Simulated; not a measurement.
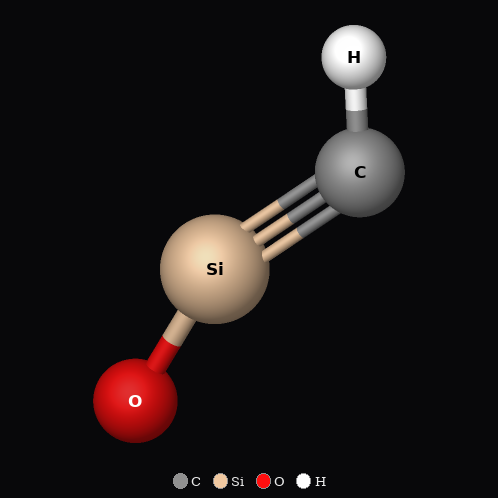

Charge 0, doublet. The geometry was computed by an optimisation with PBE0-D4/def2-TZVP. No frequency run is at hand to confirm it as a minimum. Level of theory: UKS PBE0-D4/def2-TZVP.

### Estimate the ⟨S²⟩ of the determinant.

0.766.

### Estimate the dipole moment.

2.84 D.

Time and hardware: the PBE0-D4/def2-TZVP relaxation behind this (4 atoms in its input) took 18 s (wall time) on 2 threads of Arm Neoverse V1. The host was shared, so the time is rough. The program was a development build.
